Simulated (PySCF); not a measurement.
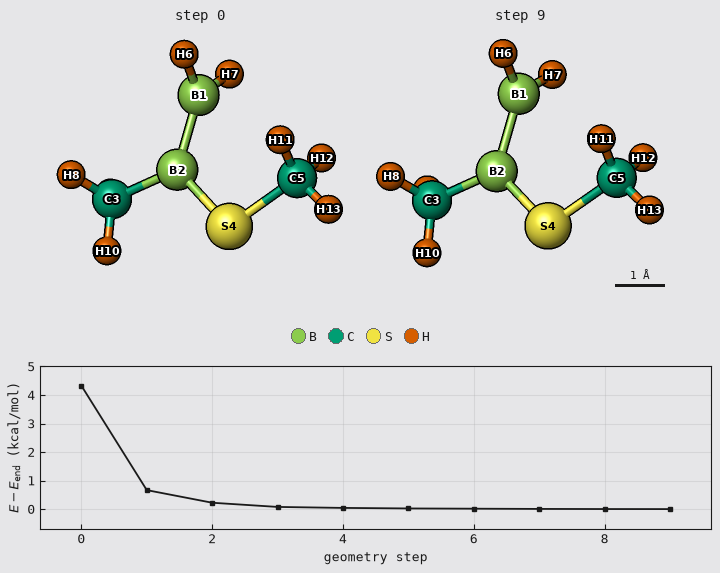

First and last geometry of a relaxation of C2H8B2S, with the history of the run. Style: ball-and-stick. Shown at a tilt.

The start comes from GFN2-xTB. Its atoms were then displaced at random by about 0.01 Å.

Theory: PBE0-D3(BJ)/def2-SVP geometry optimisation, gas phase (PySCF). 

### What do the curves and the structures tell?

It converged. Over 9 geometry steps the energy falls by 4.33 kcal/mol. The largest move after the best rigid fit is that of an H atom, 0.091 Å. Largest moves by element: H 0.091 Å, B 0.037 Å, C 0.028 Å, S 0.028 Å. Among the contacts that change: B–B 1.613 → 1.674 Å, C–H 1.058 → 1.098 Å, B–H 1.181 → 1.213 Å, B–S 1.816 → 1.786 Å. Bond angles that change, for instance: H–B–H 112.4° → 115.8°, B–C–H 111.8° → 114.2°, B–B–H 124.2° → 122.2°.

```csv
step,"E − E(0), kcal/mol"
0,0.00
1,-3.66
2,-4.10
3,-4.25
4,-4.29
5,-4.30
6,-4.31
7,-4.32
8,-4.32
9,-4.33
```

The PBE0-D3(BJ)/def2-SVP geometry optimisation behind this (13 atoms in its input) took 46 s of wall time on one thread of Arm Neoverse V1, with a peak memory of 0.48 GiB. The host was shared, so the time is rough.
